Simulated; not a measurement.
# Run report: SiHF3, geometry relaxation

SiHF3, SMILES F[SiH](F)F, computed with RKS B2PLYP/def2-TZVPP.

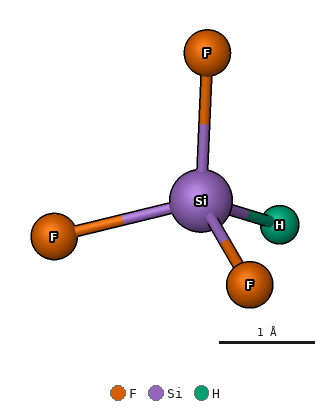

Figure 1. The input geometry (ball-and-stick view, seen at a tilt). Bond lengths as drawn: F–Si 1.61 Å and H–Si 1.48 Å.

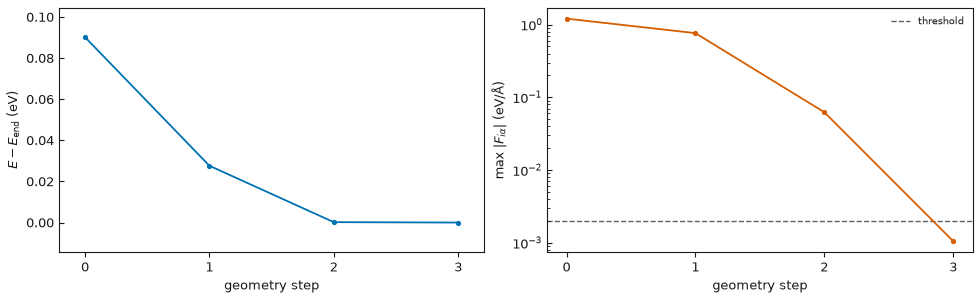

Figure 2. Progress of the relaxation, step by step (the first geometry is step 0 here and step 1 in the log).

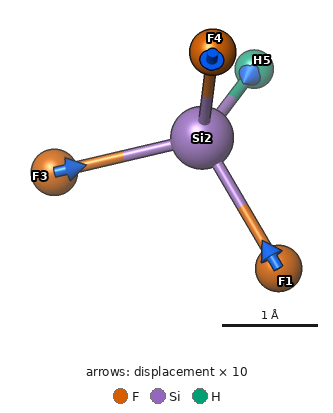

Figure 3. The starting structure with the displacements as blue arrows, magnified 10 times (ball-and-stick view, seen at a tilt). The two geometries are laid on each other by the best rigid fit. After 3 geometry steps the energy has fallen by 0.090 eV. The largest force component goes from 1.2 to 0.0011 eV/Å. The largest moves after the best rigid fit, 0.036 Å, are those of F1, F3 and F4. By element the largest moves are F 0.036 Å, H 0.033 Å, Si 0.006 Å. Among the contacts that change: F1–Si2 1.614 → 1.576 Å, Si2–H5 1.479 → 1.452 Å. (Atoms are counted from 1 in the order of the input.)

The input that produced these results follows, with the program's output.

**Input file**
```yaml
crystal:
  periodic: [false, false, false]
  atoms:
    - { symbol: F, position_ang: [-0.63763587, 1.37628803, -0.15493579] }
    - { symbol: Si, position_ang: [0.04829352, 0.00579747, 0.35272806] }
    - { symbol: F, position_ang: [-0.91101114, -1.22199124, -0.06998679] }
    - { symbol: F, position_ang: [1.45467588, -0.16729534, -0.42098565] }
    - { symbol: H, position_ang: [0.25369762, 0.03199108, 1.81699017] }
basis:
  gaussian: { orbitals: def2-TZVPP }
hamiltonian:
  xc: { name: B2PLYP }
relax:
  f_tol: 0.002
  max_steps: 150
```

Command:
```bash
dft run input.yaml --threads 4 --pin off --max-ram 10240MiB --backend cpu --events-out ev --progress --plain --runs-dir out
```

**The program's output**
```
The last accepted step is kept in [file] (removed where the run ends without a failure and the disk answers)
Engine: dft, x86_64-unknown-linux-gnu
Functional definition: B2PLYP
  parameter a = 0.53
  parameter c = 0.27
  exchange = (1 - a)*b88_x + a*exact_x
  correlation = (1 - c)*lyp_c + c*(mp2_os + mp2_ss)
1032 factors; integrals over basis functions are off by at most 3.3e-4 eV
mean field evaluation 1: about -16035.8013 eV, gradient 4.9e1 eV
mean field evaluation 2: about -16035.9137 eV, gradient 4.9e1 eV
mean field evaluation 4: about -16039.1485 eV, gradient 8.4e-1 eV
mean field evaluation 8: about -16039.1675 eV, gradient 5.9e-3 eV
mean field evaluation 16: about -16039.1675 eV, gradient 3.1e-6 eV
mean field -16039.16745740 eV, -589.4285323211 hartree, gradient 3.1e-6 eV, S^2 0.000000; 0 other end points of the search recorded, 0 dependent functions left out
8 core orbitals not correlated: weight in the atoms' cores, before any rotation towards them, 1.000 or more for the frozen orbitals, at most 0.000 for the correlated occupied ones
reference -16039.16757259 eV, -589.4285365543 hartree; 13, 13 occupied and 128, 128 virtual orbitals, 1032 factors
second order -27.98019239 eV of doubles, -0.00000000 eV of singles
the calculation of the forces begins
relax step   1: F+E_penalty+E_count = -16046.72210934 eV  Δ(F+E_penalty+E_count) = +0.000e0 eV  max|allowed force component| = 1.208e0 eV/Å  Δτ_max = 0.0000 Å  (35 SCF iters, accepted)
these checks for a lower state are left out or cut short: starts, cluster_reference, orbital_swaps, neighbouring_geometries, increment
1032 factors; integrals over basis functions are off by at most 3.7e-4 eV
mean field -16039.25667562 eV, -589.4318110303 hartree, gradient 2.0e-6 eV, S^2 0.000000; 0 other end points of the search recorded, 0 dependent functions left out
8 core orbitals not correlated: weight in the atoms' cores, before any rotation towards them, 1.000 or more for the frozen orbitals, at most 0.000 for the correlated occupied ones
reference -16039.25679042 eV, -589.4318152491 hartree; 13, 13 occupied and 128, 128 virtual orbitals, 1032 factors
second order -27.88146822 eV of doubles, -0.00000000 eV of singles
the calculation of the forces begins
relax step   2: F+E_penalty+E_count = -16046.78467204 eV  Δ(F+E_penalty+E_count) = -6.256e-2 eV  max|allowed force component| = 7.634e-1 eV/Å  Δτ_max = 0.0215 Å  (45 SCF iters, accepted)
these checks for a lower state are left out or cut short: starts, cluster_reference, orbital_swaps, neighbouring_geometries, increment
1032 factors; integrals over basis functions are off by at most 3.7e-4 eV
mean field evaluation 32: about -16039.3169 eV, gradient 1.3e0 eV
mean field -16039.31934063 eV, -589.4341139271 hartree, gradient 2.0e-6 eV, S^2 0.000000; 0 other end points of the search recorded, 0 dependent functions left out
8 core orbitals not correlated: weight in the atoms' cores, before any rotation towards them, 1.000 or more for the frozen orbitals, at most 0.000 for the correlated occupied ones
reference -16039.31945500 eV, -589.4341181301 hartree; 13, 13 occupied and 128, 128 virtual orbitals, 1032 factors
second order -27.75097298 eV of doubles, -0.00000000 eV of singles
the calculation of the forces begins
relax step   3: F+E_penalty+E_count = -16046.81210334 eV  Δ(F+E_penalty+E_count) = -2.743e-2 eV  max|allowed force component| = 6.249e-2 eV/Å  Δτ_max = 0.0215 Å  (45 SCF iters, accepted)
these checks for a lower state are left out or cut short: starts, cluster_reference, orbital_swaps, neighbouring_geometries, increment
1032 factors; integrals over basis functions are off by at most 3.7e-4 eV
mean field -16039.31692794 eV, -589.4340252623 hartree, gradient 2.0e-6 eV, S^2 0.000000; 0 other end points of the search recorded, 0 dependent functions left out
8 core orbitals not correlated: weight in the atoms' cores, before any rotation towards them, 1.000 or more for the frozen orbitals, at most 0.000 for the correlated occupied ones
reference -16039.31704235 eV, -589.4340294666 hartree; 13, 13 occupied and 128, 128 virtual orbitals, 1032 factors
second order -27.76066032 eV of doubles, -0.00000000 eV of singles
the calculation of the forces begins
relax step   4: F+E_penalty+E_count = -16046.81230623 eV  Δ(F+E_penalty+E_count) = -2.029e-4 eV  max|allowed force component| = 1.056e-3 eV/Å  Δτ_max = 0.0023 Å  (45 SCF iters, accepted)
1032 factors; integrals over basis functions are off by at most 3.7e-4 eV
mean field evaluation 64: about -16039.2990 eV, gradient 8.3e-1 eV
mean field -16039.31692794 eV, -589.4340252623 hartree, gradient 2.0e-6 eV, S^2 0.000000; 1 other end points of the search recorded, 0 dependent functions left out
8 core orbitals not correlated: weight in the atoms' cores, before any rotation towards them, 1.000 or more for the frozen orbitals, at most 0.000 for the correlated occupied ones
reference -16039.31704235 eV, -589.4340294666 hartree; 13, 13 occupied and 128, 128 virtual orbitals, 1032 factors
second order -27.76066032 eV of doubles, -0.00000000 eV of singles
the calculation of the forces begins
Total energy: -16046.81242063 eV, -589.7094795381 hartree
Atom 0 at    -0.622376     1.345493    -0.143490 Å, force     0.000369    -0.001029     0.000059 eV/Å
Atom 1 at     0.047488     0.005706     0.346717 Å, force     0.000040     0.000026    -0.000441 eV/Å
Atom 2 at    -0.889536    -1.194371    -0.060532 Å, force     0.000610     0.000917    -0.000039 eV/Å
Atom 3 at     1.423201    -0.163482    -0.403514 Å, force    -0.001056     0.000080     0.000284 eV/Å
Atom 4 at     0.249243     0.031444     1.784630 Å, force     0.000037     0.000007     0.000138 eV/Å
Dipole moment:     0.038365     0.004890     0.273486 e Å
```

**Trajectory as extended XYZ (Å, eV, eV/Å), 4 frames, from step=1 to step=4**
```
5
Properties=species:S:1:pos:R:3:forces:R:3 step=1 energy=-16046.72211
F    -0.6376    1.3763   -0.1549    0.5877  -1.1770   0.4332
Si    0.0483    0.0058    0.3527   -0.1255  -0.0155  -0.9048
F    -0.9110   -1.2220   -0.0700    0.8226   1.0541   0.3598
F     1.4547   -0.1673   -0.4210   -1.2078   0.1482   0.6619
H     0.2537    0.0320    1.8170   -0.0770  -0.0098  -0.5501
5
Properties=species:S:1:pos:R:3:forces:R:3 step=2 energy=-16046.78467
F    -0.6306    1.3624   -0.1486    0.3472  -0.6932   0.2628
Si    0.0484    0.0058    0.3533   -0.1061  -0.0132  -0.7634
F    -0.9011   -1.2095   -0.0646    0.4856   0.6211   0.2195
F     1.4406   -0.1655   -0.4120   -0.7104   0.0874   0.3976
H     0.2507    0.0316    1.7957   -0.0162  -0.0020  -0.1165
5
Properties=species:S:1:pos:R:3:forces:R:3 step=3 energy=-16046.81210
F    -0.6215    1.3434   -0.1440   -0.0277   0.0590  -0.0075
Si    0.0476    0.0057    0.3479    0.0017   0.0003   0.0099
F    -0.8883   -1.1926   -0.0612   -0.0393  -0.0524  -0.0040
F     1.4209   -0.1632   -0.4037    0.0625  -0.0073  -0.0189
H     0.2493    0.0314    1.7848    0.0029   0.0004   0.0205
5
Properties=species:S:1:pos:R:3:forces:R:3 step=4 energy=-16046.81231
F    -0.6224    1.3455   -0.1435    0.0004  -0.0010   0.0001
Si    0.0475    0.0057    0.3467    0.0000   0.0000  -0.0004
F    -0.8895   -1.1944   -0.0605    0.0006   0.0009   0.0000
F     1.4232   -0.1635   -0.4035   -0.0011   0.0001   0.0003
H     0.2492    0.0314    1.7846    0.0000   0.0000   0.0001
```

**Summary**

```csv
quantity,value
outcome,converged
total energy,−16046.8124 eV
mean-field energy,−16039.3170 eV
SCF solution under orbital rotations,stable
largest force (length of the vector) at the end,0.001 eV/Å
hardware,"4 threads of Intel Xeon @ 2.50GHz (Skylake/Cascade Lake), 189 GiB of memory available, shared host"
wall time,99 s (CPU time 3.1 min)
peak memory,0.51 GiB
```
